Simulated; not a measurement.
Zn$_{2}$C: Wannier-function calculation

- system: Zn$_{2}$C (Fm-3m, 3 atoms in the cell)
- method: maximally localised Wannier functions of HSE06 bands, plane waves, PAW, no spin polarisation (unnamed code)

The structure was built on a prototype by a generator. The geometry comes from this level: r2SCAN. It belongs to a series of runs on one base structure; here: anion s p. Figures and captions count atoms from 1; the log counts them from 0 in places.

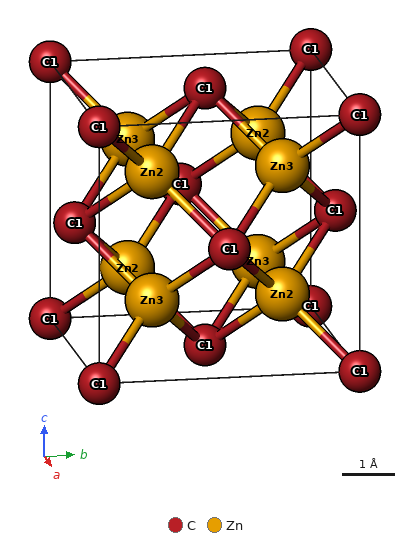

Fig. 1: The structure (ball-and-stick view of the cell 4 times as large as that of the calculation, set on its symmetry axes, seen slightly off an axis; atoms are numbered from 1 in the order of the input). An atom can appear more than once, as a periodic image. Near neighbours in the periodic cell (some may lie outside the picture): C has 8 Zn at 2.23 Å; Zn has 4 C at 2.23 Å.

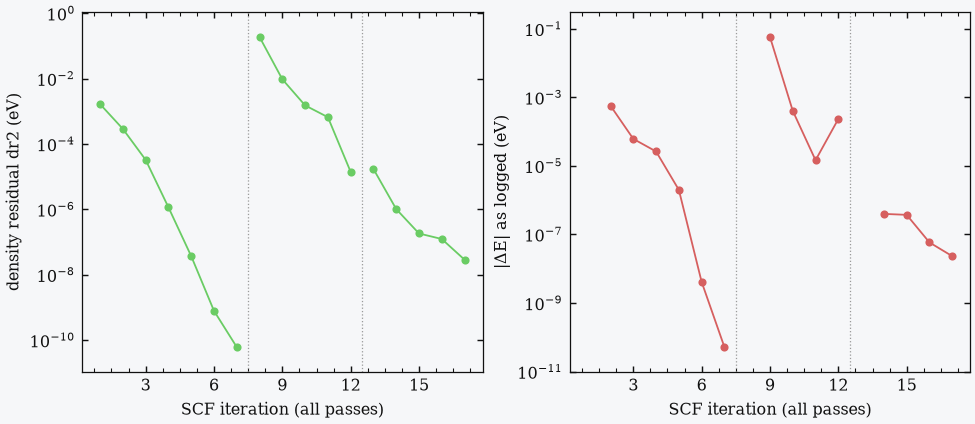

Fig. 2: Convergence of the self-consistent field: density residual dr2 and size of the energy change against the SCF iteration. The run starts with a semilocal functional; after that each stretch between dotted lines is one SCF of the hybrid functional between two exact rebuilds of the exchange operator by the outer loop. Early passes are stopped at a loose threshold. The passes take 7, 5 and 5 iterations.

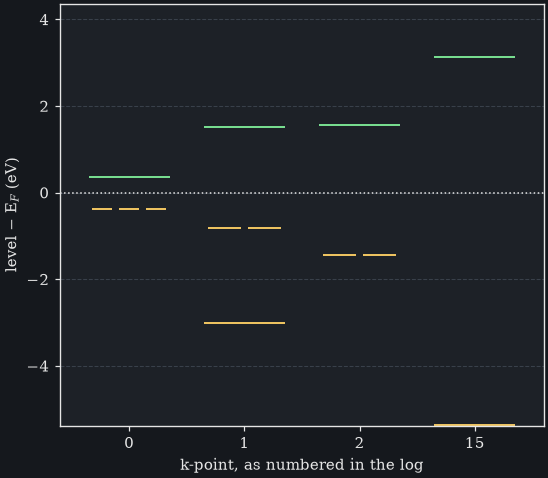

Fig. 3: Kohn–Sham levels near the Fermi level (dotted) at the few k-points that the log prints; levels within 0.02 eV of each other stand side by side. Among these points the highest filled and lowest empty levels are 0.75 eV apart, which is the gap on the mesh.

The input and output of the run follow.

### Input file
```yaml
crystal:
  lattice:
    - [0.0, 2.5779490272, 2.5779490272]
    - [2.5779490272, 0.0, 2.5779490272]
    - [2.5779490272, 2.5779490272, 0.0]
  atoms:
    - { symbol: C, position: [0.0, 0.0, 0.0] }
    - { symbol: Zn, position: [0.25, 0.25, 0.25] }
    - { symbol: Zn, position: [0.75, 0.75, 0.75] }
kpoints:
  mp_grid: { grid: [6, 6, 6] }
  band_path:
    path:
      - [0.0, 0.0, 0.0]
      - [0.5, 0.0, 0.5]
      - [0.625, 0.25, 0.625]
      - [0.375, 0.375, 0.75]
      - [0.5, 0.5, 0.5]
      - [0.5, 0.25, 0.75]
    npoints: 1
hamiltonian:
  xc: hse06
scf:
  occupations: { method: fermi_dirac, width: 0.02 }
  n_extra_bands: 6
output:
  forces: false
  stress: false
  eigenvalues: true
  wannier:
    kmesh: [6, 6, 6]
    projections: [{ species: C, l: s, shell: 2 }, { species: C, l: p, shell: 2 }]
    minimise: true
    write_hr: true
    conv_tol: 1.0e-08
    max_iter: 3000
```

### File wannier.win
```
! dft wannier90 interface
! projections by site (counted from 0) and shell: 0 2S, 0 2P
! states of the run's bands (counted from 1): 1-1, combinations of 2-14
! their least projectability: 0.5726
num_bands = 4
num_wann  = 4
num_iter  = 2000
conv_tol = 1e-8
conv_window = 5
guiding_centres = true
write_hr = true

begin unit_cell_cart
Ang
                      0.0             2.5779490272             2.5779490272
             2.5779490272                      0.0             2.5779490272
             2.5779490272             2.5779490272                      0.0
end unit_cell_cart

begin atoms_frac
C                        0.0                      0.0                      0.0
Zn                      0.25                     0.25                     0.25
Zn                      0.75                     0.75                     0.75
end atoms_frac

mp_grid = 6 6 6
```

Run as:
```bash
dft run input.yaml --threads 4 --pin off --max-ram 3686MiB --backend cpu --events-out ev --progress --plain --runs-dir out
```

### What the program printed
```
scf.n_extra_bands = 6 over 14 filled bands (N_el = 28.0): the run solves 20 bands
Engine: dft, aarch64-unknown-linux-gnu
Pseudopotentials: kind: paw
Pseudopotential: C, paw, valence charge 4, recommended cutoff 420 eV (normal), C.paw
Pseudopotential: Zn, paw, valence charge 12, recommended cutoff 420 eV (normal), Zn.paw
Functional definition: HSE06
  parameter a = 0.25
  parameter omega = 0.11/bohr
  exchange = pbe_x - a*pbe_x_sr(omega) + a*exact_x_sr(omega)
  correlation = pbe_c
Crystal: 3 atoms, lattice volume = 34.265 Å³
Basis set: ecut = 420 eV, 645 PW (Γ)
Bands: 20, of which v1, the nominal top of the filled ones, is band 14 counted from 1 (13 counted from 0)
Symmetry: 48 space group operations
Space group: Fm-3m (ITA 225), of the structure as read, at distance tolerance 3.2e-5 Å
k-points: 16 of 216
Non-local potential: C, projectors of the file, l = 0: 2, l = 1: 2, l = 2: 1
Non-local potential: Zn, projectors of the file, l = 0: 2, l = 1: 2, l = 2: 3, l = 3: 1
PAW form: soft (Blöchl's): semilocal exchange-correlation on the pseudo side does not see the compensation charge
PAW frozen core: C, regenerated for the run's functional, and the local potential with it (the file was generated under x = pbe(κ = 0.804, μ = 0.2195149727645171), c = pbe(β = 0.06672455060314922))
PAW frozen core: Zn, regenerated for the run's functional, and the local potential with it (the file was generated under x = pbe(κ = 0.804, μ = 0.2195149727645171), c = pbe(β = 0.06672455060314922))
PAW one-centre angular grid: C, 110 points (default); XC on 64 Gauss nodes
PAW one-centre angular grid: Zn, 590 points (default); XC on 64 Gauss nodes
Initial density: superposition of atomic densities (neutral atoms: chi_scale 0, normalization atom), corrected by the library's trained network
Initial wavefunctions: pseudopotential atomic-orbital guess
Functional: x = pbe(κ = 0.804, μ = 0.2195149727645171), c = pbe(β = 0.06672455060314922), warm-up for x = pbe(κ = 0.804, μ = 0.2195149727645171) + 0.25 (exact − pbe) at short range (hse, ω = 0.20786987370883472 Å⁻¹), c = pbe(β = 0.06672455060314922); HSE06 as pw.x's `hse` composes it (authors' and Libxc's form: `xc: wpbeh`)
SCF iter   1: F=—  HF=-6886.811568 eV  |F-HF|=—  |Δ(HF+E_count)|=         —  Δρ=3.46e-3  dr2=1.66e-3  ethr=1.77e-3  ⟨swp⟩=8.3  Hψ=1487  notcnv=0
preconditioner: auto → none  [insulator: Δε(μ)=0.861 eV  Ē_g=13.684 eV  σ=0.020 eV  W_gap=0.67  n_scr=14 (ndim 8)  ℏωp=33.6 eV  f_vac=0.004  D(μ)=0.31/eV (n_scr^D=0)]
SCF iter   2: F=—  HF=-6886.810999 eV  |F-HF|=—  |Δ(HF+E_count)|=   5.69e-4  Δρ=9.21e-4  dr2=2.90e-4  ethr=5.92e-6  ⟨swp⟩=4.8  Hψ=1030  notcnv=0  defer=4
SCF iter   3: F=—  HF=-6886.810937 eV  |F-HF|=—  |Δ(HF+E_count)|=   6.16e-5  Δρ=4.74e-4  dr2=3.28e-5  ethr=1.04e-6  ⟨swp⟩=3.4  Hψ=738  notcnv=0  defer=1
iter 4 solved again at ethr=3.69e-9 eV; its pass at ethr=1.17e-7 eV (dr2=1.03e-6 eV) is discarded
SCF iter   4: F=—  HF=-6886.810964 eV  |F-HF|=—  |Δ(HF+E_count)|=   2.64e-5  Δρ=1.09e-4  dr2=1.16e-6  ethr=3.69e-9  ⟨swp⟩=3.2  Hψ=1315  notcnv=0  defer=1
SCF iter   5: F=—  HF=-6886.810966 eV  |F-HF|=—  |Δ(HF+E_count)|=   2.00e-6  Δρ=1.06e-5  dr2=3.71e-8  ethr=3.69e-9  ⟨swp⟩=3.1  Hψ=597  notcnv=0  defer=1
SCF iter   6: F=—  HF=-6886.810966 eV  |F-HF|=—  |Δ(HF+E_count)|=   4.12e-9  Δρ=1.66e-6  dr2=7.87e-10  ethr=1.32e-10  ⟨swp⟩=3.1  Hψ=708  notcnv=0  defer=1
SCF iter   7: F=-6886.810966 eV  HF=-6886.810966 eV  |F-HF|=6.64e-11  |Δ(HF+E_count)|=  5.18e-11  Δρ=5.23e-7  dr2=6.12e-11  ethr=2.81e-12  ⟨swp⟩=3.9  Hψ=804  notcnv=0  defer=1
SCF 1 converged in 7 iterations: F = -6886.810966 eV  dr2 = 6.12e-11
  greatest PAW one-centre occupation: 0.982 electrons in one spin orbital (limit 2), on the Zn atom at site 2 (counted from 0), in its partial waves of l = 2
Initial density: handed on by an earlier stage of this run
Initial wavefunctions: those handed on with the density
Functional: x = pbe(κ = 0.804, μ = 0.2195149727645171) + 0.25 (exact − pbe) at short range (hse, ω = 0.20786987370883472 Å⁻¹), c = pbe(β = 0.06672455060314922); HSE06 as pw.x's `hse` composes it (authors' and Libxc's form: `xc: wpbeh`)
Exchange kernel: α = 0.2500, screened, ω = 0.2079 Å⁻¹, Wigner–Seitz truncation, v(0) = 1045.8925 eV·Å³, q-mesh 6×6×6, nearest image of the exchange supercell L = 21.87 Å, pair-density grid 15×15×15, without the augmentation charges, whose exchange is taken in its separable form by FFT convolution over the k-point mesh (sized by the pseudopotential files, 20×20×20 at the most), smooth part of the exact exchange by density-matrix convolution
Frozen-core exchange: fock
iter 1 solved again at ethr=6.41e-4 eV; its pass at ethr=1.00e-1 eV (dr2=1.79e-1 eV) is discarded
SCF iter   1: F=—  HF=-6886.837178 eV  |F-HF|=—  |Δ(HF+E_count)|=         —  Δρ=3.32e-2  dr2=1.88e-1  ethr=6.41e-4  ⟨swp⟩=3.2  Hψ=1357  notcnv=0
preconditioner: auto → none  [insulator: Δε(μ)=0.706 eV  Ē_g=16.711 eV  σ=0.020 eV  W_gap=1.00  n_scr=14 (ndim 8)  ℏωp=33.6 eV  f_vac=0.002  D(μ)=0.00/eV (n_scr^D=0)]
SCF iter   2: F=—  HF=-6886.779376 eV  |F-HF|=—  |Δ(HF+E_count)|=   5.78e-2  Δρ=4.66e-3  dr2=9.57e-3  ethr=6.41e-4  ⟨swp⟩=3.4  Hψ=919  notcnv=0
SCF iter   3: F=—  HF=-6886.779780 eV  |F-HF|=—  |Δ(HF+E_count)|=   4.04e-4  Δρ=3.28e-3  dr2=1.52e-3  ethr=3.17e-5  ⟨swp⟩=3.2  Hψ=740  notcnv=0
SCF iter   4: F=—  HF=-6886.779794 eV  |F-HF|=—  |Δ(HF+E_count)|=   1.47e-5  Δρ=2.04e-3  dr2=6.63e-4  ethr=5.22e-6  ⟨swp⟩=4.0  Hψ=850  notcnv=0
SCF iter   5: F=-6886.779547 eV  HF=-6886.779559 eV  |F-HF|=1.28e-5  |Δ(HF+E_count)|=   2.35e-4  Δρ=2.66e-4  dr2=1.40e-5  ethr=2.28e-6  ⟨swp⟩=3.1  Hψ=653  notcnv=0
SCF 2 stopped early in 5 iterations: F = -6886.779547 eV  dr2 = 1.40e-5
  greatest PAW one-centre occupation: 0.985 electrons in one spin orbital (limit 2), on the Zn atom at site 2 (counted from 0), in its partial waves of l = 2
hybrid outer 1: dexx = +1.787e-2 eV, tail = 1.28e-4 eV
Exchange kernel: α = 0.2500, screened, ω = 0.2079 Å⁻¹, Wigner–Seitz truncation, v(0) = 1045.8925 eV·Å³, q-mesh 6×6×6, nearest image of the exchange supercell L = 21.87 Å, pair-density grid 15×15×15, without the augmentation charges, whose exchange is taken in its separable form by FFT convolution over the k-point mesh (sized by the pseudopotential files, 20×20×20 at the most), smooth part of the exact exchange by density-matrix convolution
Frozen-core exchange: fock
SCF iter   1: F=—  HF=-6886.778797 eV  |F-HF|=—  |Δ(HF+E_count)|=         —  Δρ=2.27e-4  dr2=1.72e-5  ethr=2.29e-6  ⟨swp⟩=3.1  Hψ=671  notcnv=0
preconditioner: auto → none  [insulator: Δε(μ)=0.745 eV  Ē_g=16.353 eV  σ=0.020 eV  W_gap=1.00  n_scr=14 (ndim 8)  ℏωp=33.6 eV  f_vac=0.004  D(μ)=0.00/eV (n_scr^D=0)]
iter 2 solved again at ethr=3.39e-9 eV; its pass at ethr=5.73e-8 eV (dr2=9.48e-7 eV) is discarded
SCF iter   2: F=—  HF=-6886.778798 eV  |F-HF|=—  |Δ(HF+E_count)|=   3.99e-7  Δρ=7.27e-5  dr2=1.02e-6  ethr=3.39e-9  ⟨swp⟩=3.4  Hψ=1304  notcnv=0  defer=2
SCF iter   3: F=—  HF=-6886.778798 eV  |F-HF|=—  |Δ(HF+E_count)|=   3.74e-7  Δρ=2.27e-5  dr2=1.83e-7  ethr=3.39e-9  ⟨swp⟩=3.0  Hψ=609  notcnv=0
SCF iter   4: F=—  HF=-6886.778798 eV  |F-HF|=—  |Δ(HF+E_count)|=   5.86e-8  Δρ=2.25e-5  dr2=1.24e-7  ethr=6.38e-10  ⟨swp⟩=3.2  Hψ=847  notcnv=0
SCF iter   5: F=-6886.778798 eV  HF=-6886.778798 eV  |F-HF|=2.22e-8  |Δ(HF+E_count)|=   2.33e-8  Δρ=9.40e-6  dr2=2.88e-8  ethr=4.41e-10  ⟨swp⟩=2.1  Hψ=555  notcnv=0  defer=1
SCF 3 converged in 5 iterations: F = -6886.778798 eV  dr2 = 2.88e-8
hybrid outer 2: dexx = +3.286e-6 eV, tail = 8.89e-8 eV, Δε = 7.66e-3 eV (about 2.56e-4 eV left of the loop's levels)
NSCF: frozen V_eff on 6 k-points
NSCF: frozen V_eff on 19 k-points
the Wannier pass solved 19 of the 216 points of its mesh, and has the states at the others by symmetry: states obtained by the crystal's operations at points that were solved too leave a residual of 4.53e-14 eV (read by the count's bands and the next), within 4.17e-6 eV
hybrid SCF converged: 2 outer / 10 inner (+7 warm-up), last move |dexx| = 3.29e-6 eV, tail = 8.89e-8 eV
Stability not checked: this state was not tested for a lower state beside it, because the functional holds exact exchange (a hybrid, or Hartree-Fock), whose exchange loop this test does not read (fock_operator; see scf.lower_state_search)
Free energy (F): -6886.778797 eV
Frozen-core exchange: fock
Harris-Foulkes:  -6886.778798 eV  (|F-HF|=2.22e-8)
Internal energy: -6886.778797 eV  (E = F + TS)
E sigma→0 (E₀):  -6886.778797 eV
Fermi energy:    12.223078 eV
--- Per-component energies (eV) ---
  E_band       = 87.725536
  E_kinetic    = 348.326576
  E_local      = -3148.570547  (includes V_loc(G=0)·N_el)
  E_nonlocal   = 1261.400633
  E_hartree    = 1332.887325
  E_xc         = -256.765491
  E_vxc        = -131.430932  (∫ρ·V_xc dr)
  E_exx        = -92.023196  (= α·E_x^exact, valence–valence)
  E_paw        = -3733.695439  (= ΣΔE_a)
  E_vpaw       = -723.732782  (= ΣTr[D̂ρ^β])
  E_aug_tail   = -0.000848  (compensation charges beyond the density's cutoff)
  E_ewald      = -2599.601926
  E_core_change = 1.264115  (= ΣΔE_core)
  E_smearing   = -0.000000  (= −TS)
  E_closure    = -0.000000  (closes the sum)
  Σ components = -6886.778797   (vs F -6886.778797, Δ=9.09e-13)
--- Band table (eV; the first three rows and the last of 16) ---
  k-point 0: bands = ["-3.6331", "1.2954", "1.2954", "1.2954", "1.4340", "1.4340", "2.7649", "2.7649", "2.7649", "3.1672", "3.1672", "11.8387", "11.8387", "11.8387", "12.5855", "17.0105", "17.0105", "17.0105", "23.1975", "24.1116"]
  k-point 1: bands = ["-3.2520", "1.3288", "1.3800", "1.3800", "1.5468", "1.5468", "2.6849", "2.7047", "2.7047", "3.0241", "3.0241", "9.2204", "11.3959", "11.3959", "13.7436", "17.0642", "17.7283", "17.7283", "22.7796", "22.7796"]
  k-point 2: bands = ["-2.3225", "1.5706", "1.6141", "1.6141", "1.8406", "1.8406", "2.5260", "2.5260", "2.5666", "2.6627", "2.6627", "5.8641", "10.7775", "10.7775", "13.7815", "18.1308", "18.1308", "18.2609", "22.1546", "23.3844"]
  k-point 15: bands = ["-1.2168", "1.4857", "1.7358", "1.8268", "1.8441", "2.2423", "2.3866", "2.5084", "2.7043", "2.7271", "3.2728", "5.8349", "6.7779", "6.8587", "15.3450", "16.6178", "19.6795", "19.8827", "22.9915", "25.2682"]
Wannier search: line search 1 of at most 3000: gauge-dependent spread (as the search counts it) 1.3396645 Å², largest recent change 5.5e-1 Å² and fall left 1.0e-3 Å² against conv_tol 1.0e-8 Å², 0 stops escaped
```

### File bands.tsv
```
# k_distance	band_0	band_1	band_2	band_3	band_4	band_5	band_6	band_7	band_8	band_9	band_10	band_11	band_12	band_13	band_14	band_15	band_16	band_17	band_18	band_19
# fermi_ev = 12.223102
# lock_threshold_ev = 1e-6
# [0, 0, 0] at k_distance = 0.000000
# [0.5, 0, 0.5] at k_distance = 1.218640
# [0.625, 0.25, 0.625] at k_distance = 1.649495
# [0.375, 0.375, 0.75] at k_distance = 2.395756
# [0.5, 0.5, 0.5] at k_distance = 3.142018
# [0.5, 0.25, 0.75] at k_distance = 4.003727
# levels_relative_to = fermi_ev
# free_energy_ev = -6886.778797
# largest_residual_norms_ev = 3.332e-4 1.050e-3 1.719e-3 1.247e-3 1.406e-3 1.511e-3 9.206e-4 1.317e-3 9.329e-4 1.200e-3 6.808e-4 3.315e-4 3.490e-4 3.579e-4 8.644e-4 5.287e-4 5.274e-4 5.417e-4 8.461e-4 1.092e-3
0.000000	-15.856200	-10.927712	-10.927712	-10.927712	-10.789054	-10.789054	-9.458196	-9.458196	-9.458196	-9.055893	-9.055893	-0.384357	-0.384357	-0.384357	0.362384	4.787406	4.787406	4.787406	10.974360	11.888506
1.218640	-13.449795	-11.037490	-10.621201	-10.390797	-10.011766	-10.011766	-9.808810	-9.808810	-9.605601	-9.419886	-9.089177	-6.650487	-4.456576	-4.456576	1.120755	2.198678	8.745593	10.226805	10.226805	15.612885
1.649495	-13.484376	-10.631296	-10.502303	-10.443033	-10.279210	-10.155274	-9.782904	-9.756930	-9.541562	-9.482265	-8.907866	-6.710225	-6.322870	-3.611341	1.982372	5.191363	7.765865	8.746187	9.106537	12.877358
2.395756	-13.484376	-10.631296	-10.502303	-10.443033	-10.279210	-10.155274	-9.782904	-9.756930	-9.541562	-9.482265	-8.907866	-6.710225	-6.322870	-3.611341	1.982372	5.191363	7.765865	8.746187	9.106537	12.877358
3.142018	-13.957469	-10.399193	-10.399193	-10.283036	-10.078256	-10.078256	-9.902791	-9.902791	-9.874869	-9.874869	-9.137497	-8.730860	-1.678884	-1.678884	1.453084	5.700561	5.700561	6.675059	10.179879	13.059358
4.003727	-13.436756	-10.590063	-10.590063	-10.446176	-10.064541	-10.064541	-9.809700	-9.809700	-9.631163	-9.603995	-8.759930	-6.015411	-6.015411	-5.653818	4.391806	6.017064	6.189429	6.189429	11.590038	11.590038
```

### Key numbers

| quantity | value |
| --- | --- |
| outcome | converged |
| space group (tolerance 0.01 Å) | Fm-3m (225) |
| electrons treated | 28 |
| free energy | −6886.7788 eV |
| total spread of the Wannier functions | 11.219 Å² |
| Fermi energy | 12.223 eV |
| gap on the k-point mesh | 0.75 eV |
| hardware | 4 threads of Arm Neoverse V2, 24 GiB of memory available, shared host |
| wall time | 46 s (CPU time 2.8 min) |
| peak memory | 1.2 GiB |
